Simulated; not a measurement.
# Mg on the Ga site in GaAs: how the atoms around it move

Mg on the Ga site in GaAs, a crystal with space group F4̄3m: charge state +1, in a supercell of 54 atoms whose total spin moment was set to 2 μB. The atoms were relaxed with r²SCAN.

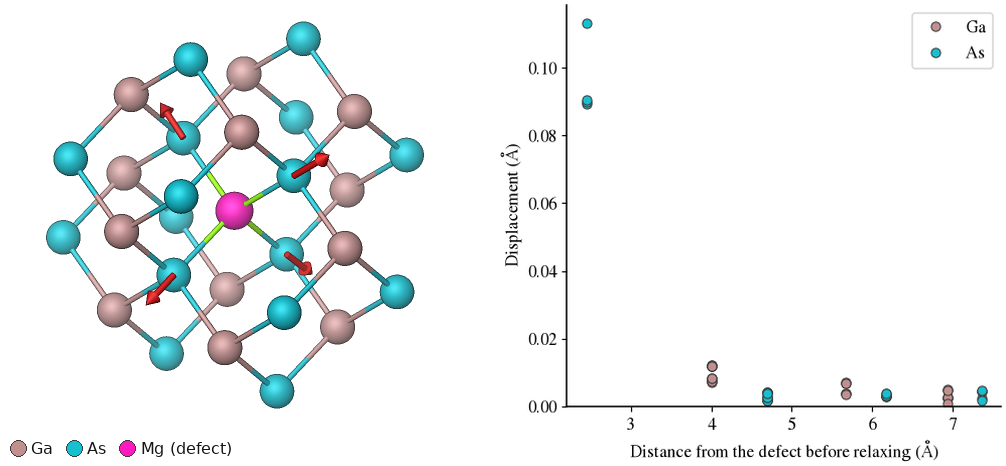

Left: the surroundings of the defect before relaxing, with arrows 13 times as long as the displacements. Right: how far each other atom moves.

The nearest neighbours of the Mg atom are four As. Their distance from it grows from 2.45 to 2.55 Å on average. The largest displacement of another atom is 0.11 Å; beyond 6.0 Å, half the shortest distance between a defect and its periodic image, no atom moves by more than 0.01 Å.

Cost of the run (relaxation of atoms, r2SCAN, spin-polarised, MgGa26As27, 54 atoms, charge +1, k-mesh 2×2×2, cutoff 500 eV): 27 s of wall time on 1 × NVIDIA GB200 (shared by up to 2 runs) with 32 threads of Arm Neoverse V2, shared host.
